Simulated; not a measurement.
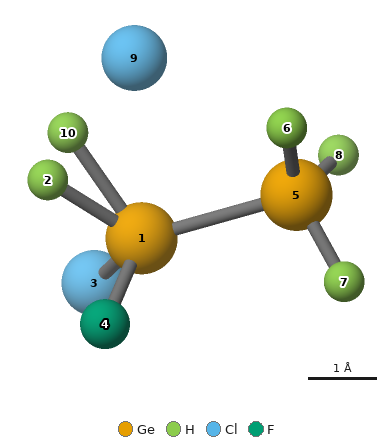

*The structure as given in the input (ball-and-stick view, seen at a tilt; atoms are numbered from 1 in the order of the input). Sticks mark near contacts.*

Bond lengths as drawn: Cl–Ge 2.12 Å, F–Ge 1.73 Å, Ge–Ge 2.45 Å and Ge–H 1.52 to 1.93 Å.

**Ge2H5Cl2F: molecular dynamics (part 1 of 5)**

Ge2H5Cl2F, computed with RHF/def2-SVP.

It belongs to a series of runs on one base structure; here: dynamics from the highest image of the converged band. Figures and captions count atoms from 1; the log counts them from 0 in places.

The input
```yaml
crystal:
  periodic: [false, false, false]
  atoms:
    - { symbol: Ge, position_ang: [0.117525, -0.252955, -0.068988] }
    - { symbol: H, position_ang: [0.16418, 0.060135, 1.685257] }
    - { symbol: Cl, position_ang: [2.009529, 0.386086, -0.783716] }
    - { symbol: F, position_ang: [-0.791697, 1.221594, -0.071149] }
    - { symbol: Ge, position_ang: [-1.270976, -2.068906, -0.949855] }
    - { symbol: H, position_ang: [-2.101256, -2.555502, 0.228711] }
    - { symbol: H, position_ang: [-2.155317, -1.449849, -2.035693] }
    - { symbol: H, position_ang: [-0.310428, -3.103458, -1.50804] }
    - { symbol: Cl, position_ang: [1.185619, -2.341054, 1.375992] }
    - { symbol: H, position_ang: [0.523921, -0.727989, 1.751783] }
basis:
  gaussian: { orbitals: def2-SVP }
hamiltonian:
  xc: hf
md:
  timestep: 0.5
  n_steps: 200
  ensemble: nve
  temperature: 100.0
  initial_velocities: maxwell_boltzmann
  seed: 2902
```

Machine: 4 threads of Arm Neoverse V1, 24 GiB of memory available, shared host.

Command:
```bash
dft run input.yaml --threads 4 --pin off --max-ram 5120MiB --backend cpu --events-out ev --progress --plain --runs-dir out
```

Log
```
Engine: dft, aarch64-unknown-linux-gnu
Functional definition: HF
  exchange = exact_x
  correlation = 0
1431 factors; integrals over basis functions are off by at most 3.8e-4 eV
mean field evaluation 1: about -140711.8722 eV, gradient 3.5e1 eV
mean field evaluation 2: about -140711.9203 eV, gradient 3.6e1 eV
mean field evaluation 4: about -140715.1974 eV, gradient 2.9e0 eV
mean field evaluation 8: about -140715.2402 eV, gradient 3.7e-4 eV
mean field -140715.24019647 eV, -5171.1896970046 hartree, gradient 2.9e-5 eV, S^2 0.000000; 0 other end points of the search recorded, 0 dependent functions left out
the calculation of the forces begins
reference -140715.24019647 eV, -5171.1896970046 hartree; 56, 56 occupied and 83, 83 virtual orbitals, 1431 factors
md step     0: t =     0.00 fs  T =   100.0 K  F+E_penalty+E_count = -140715.24019647 eV  E_kin = 0.103408 eV  conserved = -140715.13678847 eV  (35 SCF iters)
these checks for a lower state are left out or cut short: starts, cluster_reference, orbital_swaps, neighbouring_geometries, increment
1431 factors; integrals over basis functions are off by at most 4.0e-4 eV
mean field evaluation 16: about -140715.2394 eV, gradient 4.9e-3 eV
mean field -140715.23943840 eV, -5171.1896691463 hartree, gradient 6.6e-5 eV, S^2 0.000000; 0 other end points of the search recorded, 0 dependent functions left out
the calculation of the forces begins
reference -140715.23943840 eV, -5171.1896691463 hartree; 56, 56 occupied and 83, 83 virtual orbitals, 1431 factors
md step     1: t =     0.50 fs  T =    99.3 K  F+E_penalty+E_count = -140715.23943840 eV  E_kin = 0.102684 eV  conserved = -140715.13675436 eV  (36 SCF iters)
[... from here on the SCF iterations and repeated set-up lines of each step are left out, up to the last step ...]
md step     2: t =     1.00 fs  T =    97.5 K  F+E_penalty+E_count = -140715.23754832 eV  E_kin = 0.100840 eV  conserved = -140715.13670835 eV  (36 SCF iters)
md step     3: t =     1.50 fs  T =    95.3 K  F+E_penalty+E_count = -140715.23517629 eV  E_kin = 0.098516 eV  conserved = -140715.13666066 eV  (36 SCF iters)
md step     4: t =     2.00 fs  T =    93.2 K  F+E_penalty+E_count = -140715.23302286 eV  E_kin = 0.096405 eV  conserved = -140715.13661816 eV  (36 SCF iters)
md step     5: t =     2.50 fs  T =    92.0 K  F+E_penalty+E_count = -140715.23172561 eV  E_kin = 0.095141 eV  conserved = -140715.13658484 eV  (36 SCF iters)
md step     6: t =     3.00 fs  T =    92.1 K  F+E_penalty+E_count = -140715.23179176 eV  E_kin = 0.095230 eV  conserved = -140715.13656208 eV  (36 SCF iters)
md step     7: t =     3.50 fs  T =    93.8 K  F+E_penalty+E_count = -140715.23357097 eV  E_kin = 0.097022 eV  conserved = -140715.13654931 eV  (36 SCF iters)
md step     8: t =     4.00 fs  T =    97.4 K  F+E_penalty+E_count = -140715.23726066 eV  E_kin = 0.100716 eV  conserved = -140715.13654438 eV  (36 SCF iters)
md step     9: t =     4.50 fs  T =   102.9 K  F+E_penalty+E_count = -140715.24293842 eV  E_kin = 0.106395 eV  conserved = -140715.13654351 eV  (36 SCF iters)
md step    10: t =     5.00 fs  T =   110.3 K  F+E_penalty+E_count = -140715.25061864 eV  E_kin = 0.114077 eV  conserved = -140715.13654182 eV  (36 SCF iters)
md step    11: t =     5.50 fs  T =   119.7 K  F+E_penalty+E_count = -140715.26032940 eV  E_kin = 0.123795 eV  conserved = -140715.13653417 eV  (36 SCF iters)
md step    12: t =     6.00 fs  T =   131.2 K  F+E_penalty+E_count = -140715.27220192 eV  E_kin = 0.135688 eV  conserved = -140715.13651403 eV  (36 SCF iters)
md step    13: t =     6.50 fs  T =   145.1 K  F+E_penalty+E_count = -140715.28657089 eV  E_kin = 0.150095 eV  conserved = -140715.13647544 eV  (37 SCF iters)
md step    14: t =     7.00 fs  T =   162.1 K  F+E_penalty+E_count = -140715.30407271 eV  E_kin = 0.167659 eV  conserved = -140715.13641332 eV  (36 SCF iters)
md step    15: t =     7.50 fs  T =   183.2 K  F+E_penalty+E_count = -140715.32573258 eV  E_kin = 0.189410 eV  conserved = -140715.13632253 eV  (36 SCF iters)
md step    16: t =     8.00 fs  T =   209.7 K  F+E_penalty+E_count = -140715.35303634 eV  E_kin = 0.216833 eV  conserved = -140715.13620356 eV  (36 SCF iters)
md step    17: t =     8.50 fs  T =   243.6 K  F+E_penalty+E_count = -140715.38795044 eV  E_kin = 0.251889 eV  conserved = -140715.13606160 eV  (36 SCF iters)
md step    18: t =     9.00 fs  T =   287.2 K  F+E_penalty+E_count = -140715.43285607 eV  E_kin = 0.296939 eV  conserved = -140715.13591671 eV  (36 SCF iters)
md step    19: t =     9.50 fs  T =   342.8 K  F+E_penalty+E_count = -140715.49027691 eV  E_kin = 0.354458 eV  conserved = -140715.13581877 eV  (36 SCF iters)
md step    20: t =    10.00 fs  T =   412.3 K  F+E_penalty+E_count = -140715.56218416 eV  E_kin = 0.426311 eV  conserved = -140715.13587319 eV  (35 SCF iters)
md step    21: t =    10.50 fs  T =   495.4 K  F+E_penalty+E_count = -140715.64852209 eV  E_kin = 0.512248 eV  conserved = -140715.13627373 eV  (35 SCF iters)
md step    22: t =    11.00 fs  T =   587.2 K  F+E_penalty+E_count = -140715.74455185 eV  E_kin = 0.607248 eV  conserved = -140715.13730361 eV  (35 SCF iters)
md step    23: t =    11.50 fs  T =   674.9 K  F+E_penalty+E_count = -140715.83709435 eV  E_kin = 0.697866 eV  conserved = -140715.13922872 eV  (35 SCF iters)
md step    24: t =    12.00 fs  T =   734.5 K  F+E_penalty+E_count = -140715.90145718 eV  E_kin = 0.759504 eV  conserved = -140715.14195304 eV  (35 SCF iters)
md step    25: t =    12.50 fs  T =   734.8 K  F+E_penalty+E_count = -140715.90424090 eV  E_kin = 0.759825 eV  conserved = -140715.14441602 eV  (34 SCF iters)
md step    26: t =    13.00 fs  T =   653.5 K  F+E_penalty+E_count = -140715.82014089 eV  E_kin = 0.675803 eV  conserved = -140715.14433831 eV  (34 SCF iters)
md step    27: t =    13.50 fs  T =   507.2 K  F+E_penalty+E_count = -140715.66427650 eV  E_kin = 0.524500 eV  conserved = -140715.13977625 eV  (34 SCF iters)
md step    28: t =    14.00 fs  T =   369.6 K  F+E_penalty+E_count = -140715.51502788 eV  E_kin = 0.382211 eV  conserved = -140715.13281692 eV  (35 SCF iters)
md step    29: t =    14.50 fs  T =   336.7 K  F+E_penalty+E_count = -140715.47816209 eV  E_kin = 0.348170 eV  conserved = -140715.12999228 eV  (36 SCF iters)
md step    30: t =    15.00 fs  T =   445.3 K  F+E_penalty+E_count = -140715.59500093 eV  E_kin = 0.460507 eV  conserved = -140715.13449385 eV  (35 SCF iters)
md step    31: t =    15.50 fs  T =   636.5 K  F+E_penalty+E_count = -140715.79969883 eV  E_kin = 0.658236 eV  conserved = -140715.14146330 eV  (35 SCF iters)
md step    32: t =    16.00 fs  T =   812.3 K  F+E_penalty+E_count = -140715.98511086 eV  E_kin = 0.839969 eV  conserved = -140715.14514192 eV  (34 SCF iters)
md step    33: t =    16.50 fs  T =   910.5 K  F+E_penalty+E_count = -140716.08623368 eV  E_kin = 0.941503 eV  conserved = -140715.14473103 eV  (35 SCF iters)
md step    34: t =    17.00 fs  T =   924.4 K  F+E_penalty+E_count = -140716.09828458 eV  E_kin = 0.955922 eV  conserved = -140715.14236215 eV  (34 SCF iters)
md step    35: t =    17.50 fs  T =   879.6 K  F+E_penalty+E_count = -140716.04949136 eV  E_kin = 0.909587 eV  conserved = -140715.13990407 eV  (35 SCF iters)
md step    36: t =    18.00 fs  T =   807.7 K  F+E_penalty+E_count = -140715.97329130 eV  E_kin = 0.835178 eV  conserved = -140715.13811378 eV  (36 SCF iters)
md step    37: t =    18.50 fs  T =   733.4 K  F+E_penalty+E_count = -140715.89544465 eV  E_kin = 0.758419 eV  conserved = -140715.13702598 eV  (36 SCF iters)
md step    38: t =    19.00 fs  T =   672.8 K  F+E_penalty+E_count = -140715.83215886 eV  E_kin = 0.695734 eV  conserved = -140715.13642514 eV  (36 SCF iters)
md step    39: t =    19.50 fs  T =   634.9 K  F+E_penalty+E_count = -140715.79259437 eV  E_kin = 0.656505 eV  conserved = -140715.13608981 eV  (36 SCF iters)
md step    40: t =    20.00 fs  T =   624.7 K  F+E_penalty+E_count = -140715.78187234 eV  E_kin = 0.645992 eV  conserved = -140715.13587994 eV  (35 SCF iters)
md step    41: t =    20.50 fs  T =   645.3 K  F+E_penalty+E_count = -140715.80308065 eV  E_kin = 0.667331 eV  conserved = -140715.13574954 eV  (36 SCF iters)
md step    42: t =    21.00 fs  T =   698.4 K  F+E_penalty+E_count = -140715.85795086 eV  E_kin = 0.722210 eV  conserved = -140715.13574136 eV  (36 SCF iters)
md step    43: t =    21.50 fs  T =   783.5 K  F+E_penalty+E_count = -140715.94622987 eV  E_kin = 0.810245 eV  conserved = -140715.13598510 eV  (36 SCF iters)
md step    44: t =    22.00 fs  T =   896.6 K  F+E_penalty+E_count = -140716.06380858 eV  E_kin = 0.927123 eV  conserved = -140715.13668513 eV  (36 SCF iters)
md step    45: t =    22.50 fs  T =  1026.8 K  F+E_penalty+E_count = -140716.19983163 eV  E_kin = 1.061753 eV  conserved = -140715.13807866 eV  (35 SCF iters)
md step    46: t =    23.00 fs  T =  1154.0 K  F+E_penalty+E_count = -140716.33359169 eV  E_kin = 1.193304 eV  conserved = -140715.14028778 eV  (35 SCF iters)
md step    47: t =    23.50 fs  T =  1248.0 K  F+E_penalty+E_count = -140716.43353570 eV  E_kin = 1.290523 eV  conserved = -140715.14301264 eV  (35 SCF iters)
md step    48: t =    24.00 fs  T =  1274.6 K  F+E_penalty+E_count = -140716.46308691 eV  E_kin = 1.318026 eV  conserved = -140715.14506119 eV  (34 SCF iters)
md step    49: t =    24.50 fs  T =  1213.8 K  F+E_penalty+E_count = -140716.39946407 eV  E_kin = 1.255203 eV  conserved = -140715.14426100 eV  (35 SCF iters)
md step    50: t =    25.00 fs  T =  1088.4 K  F+E_penalty+E_count = -140716.26455750 eV  E_kin = 1.125498 eV  conserved = -140715.13905969 eV  (35 SCF iters)
md step    51: t =    25.50 fs  T =   977.1 K  F+E_penalty+E_count = -140716.14235830 eV  E_kin = 1.010387 eV  conserved = -140715.13197170 eV  (34 SCF iters)
md step    52: t =    26.00 fs  T =   975.0 K  F+E_penalty+E_count = -140716.13775672 eV  E_kin = 1.008214 eV  conserved = -140715.12954263 eV  (36 SCF iters)
md step    53: t =    26.50 fs  T =  1112.9 K  F+E_penalty+E_count = -140716.28539342 eV  E_kin = 1.150810 eV  conserved = -140715.13458392 eV  (35 SCF iters)
md step    54: t =    27.00 fs  T =  1325.0 K  F+E_penalty+E_count = -140716.51220984 eV  E_kin = 1.370180 eV  conserved = -140715.14202998 eV  (35 SCF iters)
md step    55: t =    27.50 fs  T =  1508.1 K  F+E_penalty+E_count = -140716.70564438 eV  E_kin = 1.559502 eV  conserved = -140715.14614240 eV  (35 SCF iters)
md step    56: t =    28.00 fs  T =  1595.8 K  F+E_penalty+E_count = -140716.79622581 eV  E_kin = 1.650170 eV  conserved = -140715.14605548 eV  (35 SCF iters)
md step    57: t =    28.50 fs  T =  1578.7 K  F+E_penalty+E_count = -140716.77620944 eV  E_kin = 1.632455 eV  conserved = -140715.14375431 eV  (35 SCF iters)
md step    58: t =    29.00 fs  T =  1482.9 K  F+E_penalty+E_count = -140716.67442655 eV  E_kin = 1.533396 eV  conserved = -140715.14103042 eV  (35 SCF iters)
md step    59: t =    29.50 fs  T =  1345.3 K  F+E_penalty+E_count = -140716.52978534 eV  E_kin = 1.391119 eV  conserved = -140715.13866647 eV  (36 SCF iters)
md step    60: t =    30.00 fs  T =  1200.4 K  F+E_penalty+E_count = -140716.37808330 eV  E_kin = 1.241274 eV  conserved = -140715.13680903 eV  (36 SCF iters)
md step    61: t =    30.50 fs  T =  1076.3 K  F+E_penalty+E_count = -140716.24841111 eV  E_kin = 1.112990 eV  conserved = -140715.13542101 eV  (36 SCF iters)
md step    62: t =    31.00 fs  T =   994.5 K  F+E_penalty+E_count = -140716.16285866 eV  E_kin = 1.028360 eV  conserved = -140715.13449881 eV  (36 SCF iters)
md step    63: t =    31.50 fs  T =   969.0 K  F+E_penalty+E_count = -140716.13613297 eV  E_kin = 1.002029 eV  conserved = -140715.13410363 eV  (36 SCF iters)
md step    64: t =    32.00 fs  T =  1005.9 K  F+E_penalty+E_count = -140716.17450097 eV  E_kin = 1.040209 eV  conserved = -140715.13429240 eV  (36 SCF iters)
md step    65: t =    32.50 fs  T =  1102.3 K  F+E_penalty+E_count = -140716.27491469 eV  E_kin = 1.139851 eV  conserved = -140715.13506328 eV  (36 SCF iters)
md step    66: t =    33.00 fs  T =  1246.2 K  F+E_penalty+E_count = -140716.42506483 eV  E_kin = 1.288692 eV  conserved = -140715.13637254 eV  (36 SCF iters)
md step    67: t =    33.50 fs  T =  1417.6 K  F+E_penalty+E_count = -140716.60415093 eV  E_kin = 1.465953 eV  conserved = -140715.13819808 eV  (36 SCF iters)
md step    68: t =    34.00 fs  T =  1588.8 K  F+E_penalty+E_count = -140716.78354776 eV  E_kin = 1.642993 eV  conserved = -140715.14055431 eV  (36 SCF iters)
md step    69: t =    34.50 fs  T =  1725.2 K  F+E_penalty+E_count = -140716.92734401 eV  E_kin = 1.784008 eV  conserved = -140715.14333642 eV  (34 SCF iters)
md step    70: t =    35.00 fs  T =  1788.4 K  F+E_penalty+E_count = -140716.99524317 eV  E_kin = 1.849330 eV  conserved = -140715.14591367 eV  (35 SCF iters)
md step    71: t =    35.50 fs  T =  1747.4 K  F+E_penalty+E_count = -140716.95359738 eV  E_kin = 1.806919 eV  conserved = -140715.14667805 eV  (35 SCF iters)
md step    72: t =    36.00 fs  T =  1601.8 K  F+E_penalty+E_count = -140716.79983473 eV  E_kin = 1.656358 eV  conserved = -140715.14347663 eV  (35 SCF iters)
md step    73: t =    36.50 fs  T =  1406.8 K  F+E_penalty+E_count = -140716.59105910 eV  E_kin = 1.454795 eV  conserved = -140715.13626441 eV  (35 SCF iters)
md step    74: t =    37.00 fs  T =  1265.2 K  F+E_penalty+E_count = -140716.43832556 eV  E_kin = 1.308339 eV  conserved = -140715.12998610 eV  (36 SCF iters)
md step    75: t =    37.50 fs  T =  1259.8 K  F+E_penalty+E_count = -140716.43341470 eV  E_kin = 1.302687 eV  conserved = -140715.13072785 eV  (36 SCF iters)
md step    76: t =    38.00 fs  T =  1381.5 K  F+E_penalty+E_count = -140716.56601251 eV  E_kin = 1.428592 eV  conserved = -140715.13742068 eV  (35 SCF iters)
md step    77: t =    38.50 fs  T =  1541.8 K  F+E_penalty+E_count = -140716.73777905 eV  E_kin = 1.594304 eV  conserved = -140715.14347530 eV  (35 SCF iters)
md step    78: t =    39.00 fs  T =  1651.6 K  F+E_penalty+E_count = -140716.85307151 eV  E_kin = 1.707837 eV  conserved = -140715.14523498 eV  (35 SCF iters)
md step    79: t =    39.50 fs  T =  1674.9 K  F+E_penalty+E_count = -140716.87560369 eV  E_kin = 1.731930 eV  conserved = -140715.14367334 eV  (35 SCF iters)
md step    80: t =    40.00 fs  T =  1623.9 K  F+E_penalty+E_count = -140716.82025418 eV  E_kin = 1.679237 eV  conserved = -140715.14101687 eV  (35 SCF iters)
md step    81: t =    40.50 fs  T =  1531.4 K  F+E_penalty+E_count = -140716.72223510 eV  E_kin = 1.583550 eV  conserved = -140715.13868465 eV  (30 SCF iters)
md step    82: t =    41.00 fs  T =  1429.5 K  F+E_penalty+E_count = -140716.61522954 eV  E_kin = 1.478171 eV  conserved = -140715.13705831 eV  (29 SCF iters)
md step    83: t =    41.50 fs  T =  1341.5 K  F+E_penalty+E_count = -140716.52335967 eV  E_kin = 1.387180 eV  conserved = -140715.13617924 eV  (30 SCF iters)
md step    84: t =    42.00 fs  T =  1281.0 K  F+E_penalty+E_count = -140716.46044722 eV  E_kin = 1.324620 eV  conserved = -140715.13582700 eV  (30 SCF iters)
md step    85: t =    42.50 fs  T =  1254.0 K  F+E_penalty+E_count = -140716.43250913 eV  E_kin = 1.296703 eV  conserved = -140715.13580663 eV  (30 SCF iters)
md step    86: t =    43.00 fs  T =  1261.5 K  F+E_penalty+E_count = -140716.44047335 eV  E_kin = 1.304507 eV  conserved = -140715.13596643 eV  (30 SCF iters)
md step    87: t =    43.50 fs  T =  1301.8 K  F+E_penalty+E_count = -140716.48237558 eV  E_kin = 1.346148 eV  conserved = -140715.13622729 eV  (30 SCF iters)
md step    88: t =    44.00 fs  T =  1371.2 K  F+E_penalty+E_count = -140716.55452538 eV  E_kin = 1.417913 eV  conserved = -140715.13661256 eV  (30 SCF iters)
md step    89: t =    44.50 fs  T =  1464.0 K  F+E_penalty+E_count = -140716.65116701 eV  E_kin = 1.513888 eV  conserved = -140715.13727949 eV  (30 SCF iters)
md step    90: t =    45.00 fs  T =  1570.2 K  F+E_penalty+E_count = -140716.76222899 eV  E_kin = 1.623721 eV  conserved = -140715.13850758 eV  (28 SCF iters)
md step    91: t =    45.50 fs  T =  1672.0 K  F+E_penalty+E_count = -140716.86956669 eV  E_kin = 1.729023 eV  conserved = -140715.14054367 eV  (27 SCF iters)
md step    92: t =    46.00 fs  T =  1741.8 K  F+E_penalty+E_count = -140716.94432940 eV  E_kin = 1.801118 eV  conserved = -140715.14321098 eV  (27 SCF iters)
md step    93: t =    46.50 fs  T =  1746.7 K  F+E_penalty+E_count = -140716.95143903 eV  E_kin = 1.806199 eV  conserved = -140715.14523973 eV  (27 SCF iters)
md step    94: t =    47.00 fs  T =  1668.1 K  F+E_penalty+E_count = -140716.86925788 eV  E_kin = 1.724942 eV  conserved = -140715.14431561 eV  (27 SCF iters)
md step    95: t =    47.50 fs  T =  1531.3 K  F+E_penalty+E_count = -140716.72244745 eV  E_kin = 1.583516 eV  conserved = -140715.13893167 eV  (27 SCF iters)
md step    96: t =    48.00 fs  T =  1417.6 K  F+E_penalty+E_count = -140716.59800798 eV  E_kin = 1.465887 eV  conserved = -140715.13212113 eV  (27 SCF iters)
md step    97: t =    48.50 fs  T =  1417.6 K  F+E_penalty+E_count = -140716.59656822 eV  E_kin = 1.465916 eV  conserved = -140715.13065238 eV  (27 SCF iters)
md step    98: t =    49.00 fs  T =  1549.2 K  F+E_penalty+E_count = -140716.73848552 eV  E_kin = 1.602046 eV  conserved = -140715.13643916 eV  (27 SCF iters)
md step    99: t =    49.50 fs  T =  1735.7 K  F+E_penalty+E_count = -140716.93840587 eV  E_kin = 1.794808 eV  conserved = -140715.14359814 eV  (26 SCF iters)
md step   100: t =    50.00 fs  T =  1874.6 K  F+E_penalty+E_count = -140717.08520607 eV  E_kin = 1.938479 eV  conserved = -140715.14672736 eV  (27 SCF iters)
md step   101: t =    50.50 fs  T =  1910.7 K  F+E_penalty+E_count = -140717.12147286 eV  E_kin = 1.975821 eV  conserved = -140715.14565212 eV  (27 SCF iters)
md step   102: t =    51.00 fs  T =  1847.2 K  F+E_penalty+E_count = -140717.05281948 eV  E_kin = 1.910133 eV  conserved = -140715.14268608 eV  (27 SCF iters)
md step   103: t =    51.50 fs  T =  1719.1 K  F+E_penalty+E_count = -140716.91739825 eV  E_kin = 1.777738 eV  conserved = -140715.13966056 eV  (30 SCF iters)
md step   104: t =    52.00 fs  T =  1567.4 K  F+E_penalty+E_count = -140716.75818015 eV  E_kin = 1.620851 eV  conserved = -140715.13732872 eV  (30 SCF iters)
md step   105: t =    52.50 fs  T =  1425.6 K  F+E_penalty+E_count = -140716.61001016 eV  E_kin = 1.474231 eV  conserved = -140715.13577900 eV  (30 SCF iters)
md step   106: t =    53.00 fs  T =  1317.1 K  F+E_penalty+E_count = -140716.49687202 eV  E_kin = 1.362004 eV  conserved = -140715.13486835 eV  (30 SCF iters)
md step   107: t =    53.50 fs  T =  1256.0 K  F+E_penalty+E_count = -140716.43325435 eV  E_kin = 1.298821 eV  conserved = -140715.13443310 eV  (30 SCF iters)
md step   108: t =    54.00 fs  T =  1249.3 K  F+E_penalty+E_count = -140716.42622080 eV  E_kin = 1.291851 eV  conserved = -140715.13436956 eV  (30 SCF iters)
md step   109: t =    54.50 fs  T =  1297.9 K  F+E_penalty+E_count = -140716.47681682 eV  E_kin = 1.342164 eV  conserved = -140715.13465245 eV  (31 SCF iters)
md step   110: t =    55.00 fs  T =  1397.5 K  F+E_penalty+E_count = -140716.58042537 eV  E_kin = 1.445090 eV  conserved = -140715.13533513 eV  (30 SCF iters)
md step   111: t =    55.50 fs  T =  1537.1 K  F+E_penalty+E_count = -140716.72603541 eV  E_kin = 1.589489 eV  conserved = -140715.13654595 eV  (30 SCF iters)
md step   112: t =    56.00 fs  T =  1698.3 K  F+E_penalty+E_count = -140716.89457466 eV  E_kin = 1.756128 eV  conserved = -140715.13844661 eV  (30 SCF iters)
```

The run behind this (10 atoms in its input) took 8.3 min of wall time on 4 threads of Arm Neoverse V1. The machine was shared, and the program was a development build.
